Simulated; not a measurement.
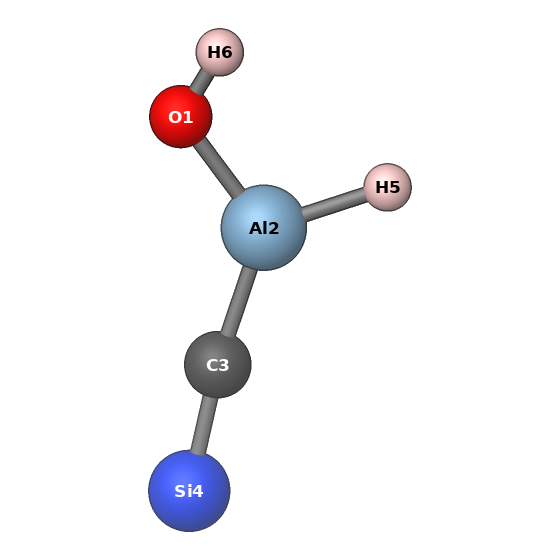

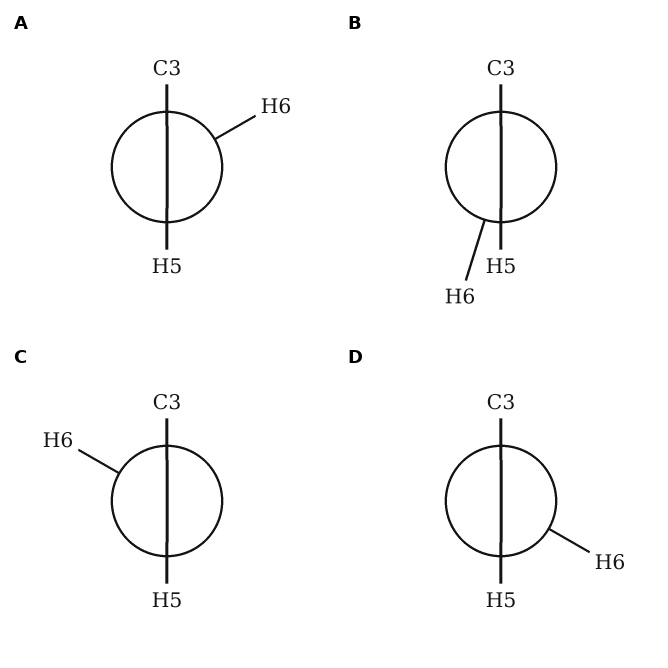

Atoms fade into the background with distance from the viewer. Bonds that would overlap in a projection are set slightly apart. State: charge −1, singlet. The computed structure is the end point of a PBE0-D4/def2-TZVPD optimisation. No frequency run is at hand to confirm it as a minimum.

**Which Newman projection shows the view along Al2–O1, with Al2 in front?**

B. The torsion angle C3–Al2–O1–H6 is 180°, antiperiplanar (anti).

The PBE0-D4/def2-TZVPD run behind this (6 atoms in its input) took 31 s of wall time on 2 threads of Arm Neoverse V2. The host was shared, so the time is rough. The program was a development build.
